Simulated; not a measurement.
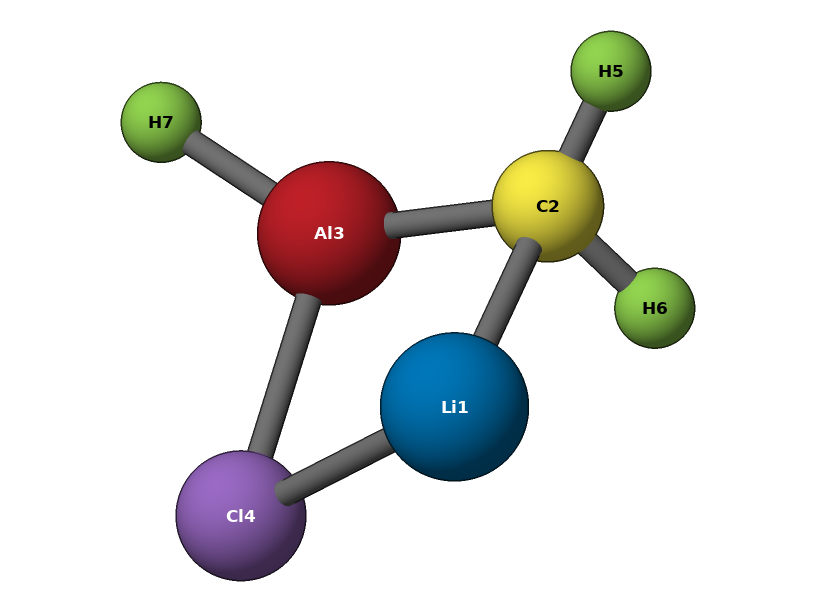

The questions are on Mulliken charges. The computed structure is the end point of a PBE-D4/def2-SVP optimisation. No frequency run is at hand to confirm it as a minimum. Level of theory: RKS PBE-D4/def2-SVP.

Q: Which atom carries the highest charge (most positive or least negative)?

A: Li1 (0.49 e).

Q: And the lowest?

A: C2 (−0.61 e).

Give the Mulliken charges atom by atom.

| atom | value (e) |
| --- | --- |
| Li1 | 0.49 |
| C2 | −0.61 |
| Al3 | 0.48 |
| Cl4 | −0.36 |
| H5 | 0.05 |
| H6 | 0.06 |
| H7 | −0.13 |

Mulliken values depend strongly on the basis set and can even reverse the polarity of a bond.

Time and hardware: the run behind this (7 atoms in its input) took 69 s (wall time) on 2 threads of Arm Neoverse V2. The host was shared, and the program was a development build.
